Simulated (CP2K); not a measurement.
# 76SiO₂–24Li₂O (mol %) glass: pair distribution functions

A 76SiO₂–24Li₂O (mol %) glass at 2.33 g/cm³. 75 atoms were held at 4000 K as a melt, then quenched to 300 K at 60 K/ps, with the pair potential of Pedone and co-workers (2006). After that cell and atoms were relaxed with PBE in CP2K. g(r) compares the number of pairs at each distance with that of a uniform spread of atoms; distances are smeared by 0.05 Å.

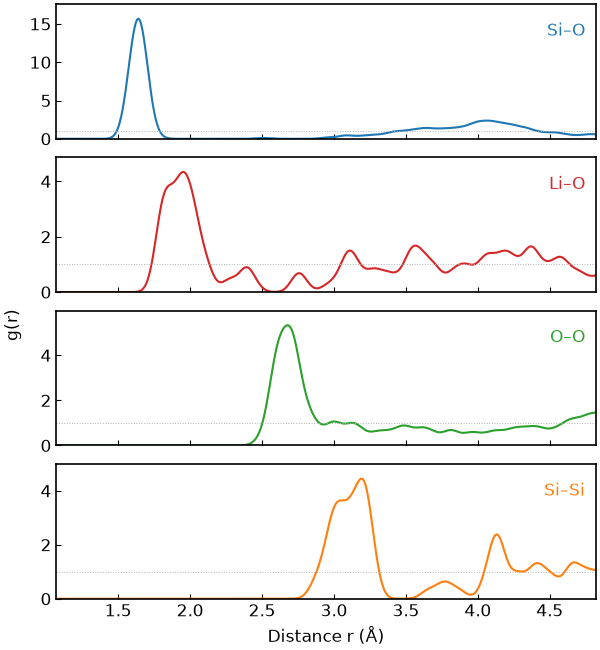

The Si–O bonds average 1.64 Å, with a spread of 0.04 Å, and no Si–O pair lies between 1.77 and 2.50 Å, so neighbours can be counted without a choice of cutoff: every Si atom has four. The first O–O peak is at 2.67 Å, 1.62 times the bond length; in a regular tetrahedron the edge is 1.63 times the distance from the centre to a corner. The Li–O bonds average 2.01 Å, with a spread of 0.18 Å. Any cutoff between 2.45 and 2.73 Å counts the same neighbours: 3.50 for each Li atom on average. The curves end at 4.8 Å, half the width of the periodic box.

Values given without a source come from calculations.

Cost of the run (CP2K, relaxation, PBE, Li12Si19O44, 75 atoms, k-mesh 1×1×1, basis DZVP-MOLOPT-SR-GTH): 9.5 min of wall time on 8 MPI ranks of Arm Neoverse V2, shared host.
